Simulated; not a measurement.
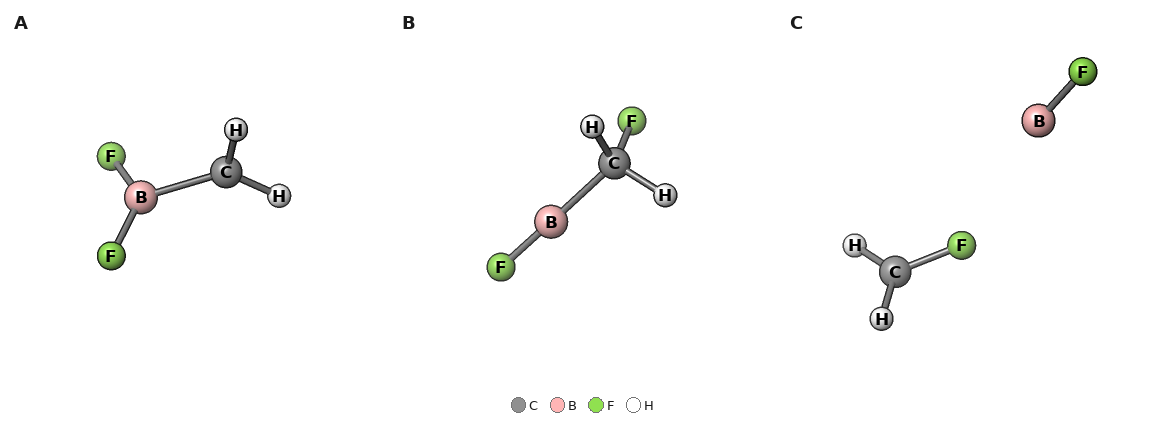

3 stationary structures of one formula. Charge +1, singlet. Geometries: PBE0-D4/def2-TZVP. Electronic energies: PBE0-D4/def2-TZVPP, without zero-point energy. No frequency run is at hand to confirm each as a minimum.

Which is lowest in energy, and by how much?

Answer. A is lowest; B lies 10.0 kcal/mol above it (Cs), C lies 82.8 kcal/mol above it.

Timing: 3 timed runs behind this (PBE0-D4/def2-TZVPP; inputs of 6 atoms) needed 1.2 to 1.4 s of wall time each, on 2 threads of Arm Neoverse V1. The hosts were shared with other jobs. The program was a development build.
